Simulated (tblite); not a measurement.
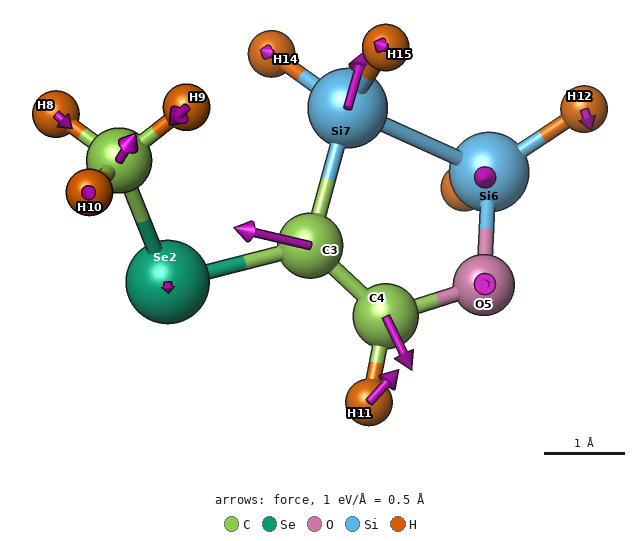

Starting geometry of C3H8OSeSi2 with the computed forces as purple arrows. The picture is a ball-and-stick view, seen at a tilt.

Level of theory: GFN2-xTB geometry optimisation, gas phase in tblite. 

**What follows when this structure is relaxed?**

It isn't relaxed: the largest force vector, on a C atom, is 2.23 eV/Å. The final displacements have little in common with the starting forces (cosine between the two patterns 0.22). After 148 geometry steps the energy has fallen by 0.781 eV. An H atom moves most after the best rigid fit: 0.88 Å. By element the largest moves are H 0.88 Å, O 0.42 Å, Si 0.34 Å, Se 0.33 Å, C 0.28 Å. Some distances before and after: O–Si 1.730 → 1.656 Å, C–Si 1.832 → 1.897 Å, C–H 1.120 → 1.084 Å, C–C 1.310 → 1.338 Å. Among the angles between lasting bonds that change: O–Si–H 115.6° → 104.3°, Si–Si–H 110.3° → 118.9°, Si–Si–H 109.7° → 118.1°. Among other motions, torsion angles change about C–Se by about 50°, O–Si by about 35°, C–O by about 30°. Cost: 2.1 s on 1 thread of Arm Neoverse N1 (shared host).
